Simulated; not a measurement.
## Single-point calculation of GeHCCl

GeHCCl (slab, 4 atoms in the cell), computed with DFT, PBE, plane waves, PAW, no spin polarisation.

The geometry comes from this level: r2SCAN. It belongs to a series of runs on one base structure; here: scf.occupations = fermi_dirac 0.2.

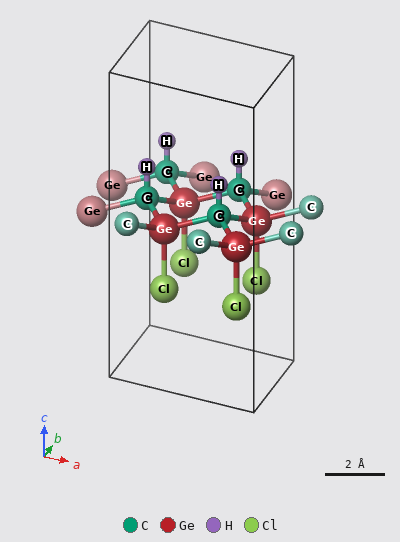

The input geometry (ball-and-stick view of the 2 × 2 repeat of the cell, with the vacuum cut short, seen slightly off an axis; neighbours outside the cell are drawn fainter). An atom can appear more than once, as a periodic image. Near neighbours in the periodic cell (some may lie outside the picture): C has 3 Ge at 2.00 Å and 1 H at 1.10 Å; Ge has 3 C at 2.00 Å and 1 Cl at 2.12 Å; H has 1 C at 1.10 Å; Cl has 1 Ge at 2.12 Å.

## The input
```yaml
crystal:
  lattice:
    - [3.3083501158, 0.0, 0.0]
    - [-1.6541750579, 2.8651152449, 0.0]
    - [0.0, 0.0, 31.384266664]
  atoms:
    - { symbol: C, position: [0.3333333333, 0.6666666667, 0.3274876798] }
    - { symbol: Ge, position: [0.6666666667, 0.3333333333, 0.3088199355] }
    - { symbol: H, position: [0.3333333333, 0.6666666667, 0.3625115739] }
    - { symbol: Cl, position: [0.6666666667, 0.3333333333, 0.2413563553] }
  periodic: [true, true, false]
kpoints:
  mp_grid: { grid: [6, 6, 1] }
hamiltonian:
  xc: pbe
scf:
  occupations: { method: fermi_dirac, width: 0.2 }
  n_extra_bands: 5
output:
  forces: true
  stress: true
  eigenvalues: true
```

Machine: 4 threads of Arm Neoverse V1, 112 GiB of memory available, shared host.

Run as:
```bash
dft run input.yaml --threads 4 --pin off --max-ram 4608MiB --backend cpu --events-out ev --progress --plain --runs-dir out
```

## Output
```
scf.n_extra_bands = 5 over 13 filled bands (N_el = 26.0): the run solves 18 bands
Engine: dft, aarch64-unknown-linux-gnu
Pseudopotentials: kind: paw
Pseudopotential: C, paw, valence charge 4, recommended cutoff 420 eV (normal), C.paw
Pseudopotential: Ge, paw, valence charge 14, recommended cutoff 420 eV (normal), Ge.paw
Pseudopotential: H, paw, valence charge 1, recommended cutoff 420 eV (normal), H.paw
Pseudopotential: Cl, paw, valence charge 7, recommended cutoff 420 eV (normal), Cl.paw
Functional definition: PBE
  parameter kappa = 0.804
  parameter beta = 0.06672455060314922
  exchange = pbe_x(kappa = kappa, mu = beta*pi^2/3)
  correlation = pbe_c(beta = beta)
Crystal: 4 atoms, lattice volume = 297.485 Å³
Basis set: ecut = 420 eV, 5901 PW (Γ), exchange–correlation on 48×48×432 points (8 copies of the dense FFT grid, shifted against one another)
Bands: 18, of which v1, the nominal top of the filled ones, is band 13 counted from 1 (12 counted from 0)
Symmetry: 6 space group operations
Space group: P3m1 (ITA 156), of the structure as read, at distance tolerance 6.7e-5 Å
k-points: 7 of 36 (time reversal used)
Non-local potential: C, projectors of the file, l = 0: 2, l = 1: 2, l = 2: 1
Non-local potential: Ge, projectors of the file, l = 0: 2, l = 1: 2, l = 2: 3, l = 3: 1
Non-local potential: H, projectors of the file, l = 0: 2, l = 1: 1
Non-local potential: Cl, projectors of the file, l = 0: 2, l = 1: 2, l = 2: 2
PAW form: soft (Blöchl's): semilocal exchange-correlation on the pseudo side does not see the compensation charge
PAW one-centre angular grid: C, 110 points (default); XC on 64 Gauss nodes
PAW one-centre angular grid: Ge, 590 points (default); XC on 64 Gauss nodes
PAW one-centre angular grid: H, 110 points (default); XC on 64 Gauss nodes
PAW one-centre angular grid: Cl, 110 points (default); XC on 64 Gauss nodes
Initial density: superposition of atomic densities (neutral atoms: chi_scale 0, normalization atom), corrected by the library's trained network
Initial wavefunctions: pseudopotential atomic-orbital guess
Functional: x = pbe(κ = 0.804, μ = 0.2195149727645171), c = pbe(β = 0.06672455060314922)
SCF iter   1: F=—  HF=-5641.819179 eV  |F-HF|=—  |Δ(HF+E_count)|=         —  Δρ=2.12e-3  dr2=1.09e-1  ethr=1.77e-3  ⟨swp⟩=8.7  Hψ=880  notcnv=0
preconditioner: auto → Resta (q_TF=auto, 1.818 Å⁻¹)  ε∞=1.6  [insulator: Δε(μ)=2.129 eV  Ē_g=11.464 eV  σ=0.200 eV  W_gap=0.99  n_scr=18 (ndim 8)  ℏωp=8.6 eV  f_vac=0.782  D(μ)=0.01/eV (n_scr^D=0)  ε∞_Penn≈1.6  vacuum switching on, ρ_ref=9.5e-3 e/Å³]
SCF iter   2: F=—  HF=-5641.813785 eV  |F-HF|=—  |Δ(HF+E_count)|=   5.39e-3  Δρ=2.29e-3  dr2=7.45e-2  ethr=4.20e-4  ⟨swp⟩=3.6  Hψ=293  notcnv=0
SCF iter   3: F=—  HF=-5641.801157 eV  |F-HF|=—  |Δ(HF+E_count)|=   1.26e-2  Δρ=6.36e-4  dr2=2.62e-3  ethr=2.87e-4  ⟨swp⟩=2.4  Hψ=180  notcnv=0
SCF iter   4: F=—  HF=-5641.801006 eV  |F-HF|=—  |Δ(HF+E_count)|=   1.51e-4  Δρ=2.50e-4  dr2=2.86e-4  ethr=1.01e-5  ⟨swp⟩=3.4  Hψ=328  notcnv=0
SCF iter   5: F=—  HF=-5641.800936 eV  |F-HF|=—  |Δ(HF+E_count)|=   7.06e-5  Δρ=8.68e-5  dr2=1.82e-5  ethr=1.10e-6  ⟨swp⟩=2.0  Hψ=222  notcnv=0
SCF iter   6: F=—  HF=-5641.800966 eV  |F-HF|=—  |Δ(HF+E_count)|=   3.03e-5  Δρ=2.74e-5  dr2=3.00e-6  ethr=7.01e-8  ⟨swp⟩=3.1  Hψ=256  notcnv=0
SCF iter   7: F=—  HF=-5641.800965 eV  |F-HF|=—  |Δ(HF+E_count)|=   8.50e-7  Δρ=8.38e-6  dr2=2.26e-7  ethr=1.15e-8  ⟨swp⟩=2.9  Hψ=272  notcnv=0
SCF iter   8: F=-5641.800966 eV  HF=-5641.800966 eV  |F-HF|=6.09e-8  |Δ(HF+E_count)|=   5.63e-7  Δρ=2.11e-6  dr2=1.23e-8  ethr=3.85e-10  ⟨swp⟩=12.6  Hψ=792  notcnv=0
SCF 1 converged in 8 iterations: F = -5641.800966 eV  dr2 = 1.23e-8
  greatest PAW one-centre occupation: 0.998 electrons in one spin orbital (limit 2), on the Ge atom at site 1 (counted from 0), in its partial waves of l = 2
SCF converged after 8 iterations
Free energy (F): -5641.800966 eV
Harris-Foulkes:  -5641.800966 eV  (|F-HF|=6.09e-8)
Internal energy: -5641.800062 eV  (E = F + TS)
E sigma→0 (E₀):  -5641.800514 eV
Entropy (-TS):   -0.000904 eV (-0.226 meV/atom)
Fermi energy:    -3.744756 eV
--- Per-component energies (eV) ---
  E_band       = -471.604440
  E_kinetic    = 376.092380
  E_local      = -44718.292795  (includes V_loc(G=0)·N_el)
  E_nonlocal   = 478.652219
  E_hartree    = 21985.498157
  E_xc         = -239.392404
  E_vxc        = -257.433805  (∫ρ·V_xc dr)
  E_paw        = -2781.587843  (= ΣΔE_a)
  E_vpaw       = -321.623027  (= ΣTr[D̂ρ^β])
  E_aug_tail   = -0.000894  (compensation charges beyond the density's cutoff)
  E_ewald      = 19257.231117
  E_smearing   = -0.000904  (= −TS)
  E_closure    = -0.000000  (closes the sum)
  Σ components = -5641.800966   (vs F -5641.800966, Δ=0.00e0)
--- Forces (eV/Å), atoms counted from 1 ---
  atom   1  C      0.00000000     0.00000000     0.01595321
  atom   2  Ge     0.00000000    -0.00000000     0.16881953
  atom   3  H      0.00000000    -0.00000000     0.19318085
  atom   4  Cl    -0.00000000     0.00000000    -0.37787082
  max |Σ_I F_I| component: 8.28e-5 eV/Å
--- 2D stress c σ (N/m, compression-positive) ---
        1.492499       0.000000       0.000000
        0.000000       1.492499       0.000000
        0.000000       0.000000       0.000000
  P = ½ c Tr σ = 1.4925 N/m
--- Band table (eV; the first three rows and the last of 7) ---
  k-point 0: bands = ["-29.4545", "-29.3465", "-29.3465", "-29.3044", "-29.3044", "-20.5108", "-18.5866", "-12.4380", "-8.3596", "-6.1161", "-6.1161", "-5.1349", "-5.1349", "-2.6412", "-1.8167", "-1.1148", "-0.1590", "0.3184"]
  k-point 1: bands = ["-29.4470", "-29.3525", "-29.3431", "-29.3069", "-29.2965", "-20.2629", "-18.2946", "-12.2973", "-8.4376", "-7.9001", "-6.6533", "-6.1160", "-5.3140", "-1.9175", "-0.9533 (-1.0135°?)", "-0.5928", "0.1269", "0.4936"]
  k-point 2: bands = ["-29.4337", "-29.3640", "-29.3408", "-29.3111", "-29.2761", "-19.7153", "-17.4740", "-12.4719", "-10.1906", "-8.4175", "-7.4860", "-7.4684", "-5.6543", "-1.6097", "-0.4954 (-0.4954°)", "-0.0878 (-0.0880°)", "0.8424", "1.8486"]
  k-point 6: bands = ["-29.4180", "-29.3667", "-29.3489", "-29.2985", "-29.2789", "-19.2822", "-16.3722", "-13.2160", "-10.2748", "-9.9917", "-8.4790", "-7.4145", "-7.3003", "-0.2399", "0.6665", "2.0102", "2.1796", "3.2268"]
  ° read free of the cell's end (the report's vacuum.weakly_bound_levels)
  °? not known for the slab's own: over its row's bound_up_to_ev there, or no deeper under its free states than its continued_xc_part_ev in size
```

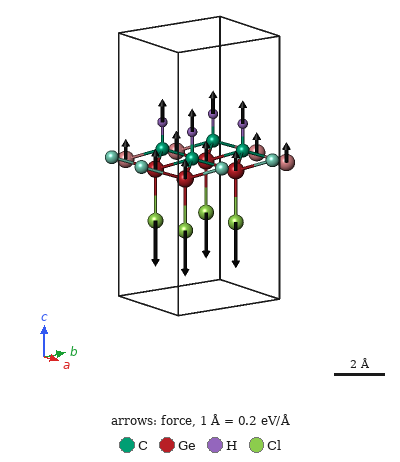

Forces on the atoms as black arrows (ball-and-stick view of the 2 × 2 repeat of the cell, with the vacuum cut short, seen slightly off an axis; neighbours outside the cell are drawn fainter); the smallest are left out. The largest act on Cl4 (0.38 eV/Å); H3 (0.19 eV/Å); Ge2 (0.17 eV/Å). Atoms are counted from 1 in the order of the input and aren't labelled in the picture. The geometry is not a stationary point of this energy.

## Key numbers

```tsv
quantity	value
outcome	converged
electrons treated	26
free energy	−5641.8010 eV
Fermi energy	−3.745 eV
band gap	2.49 eV
largest force (length of the vector)	0.378 eV/Å
wall time	1.7 s (CPU time 5.6 s)
peak memory	0.47 GiB
```

Settings chosen away from the usual ones: scf.occupations = fermi_dirac 0.2.
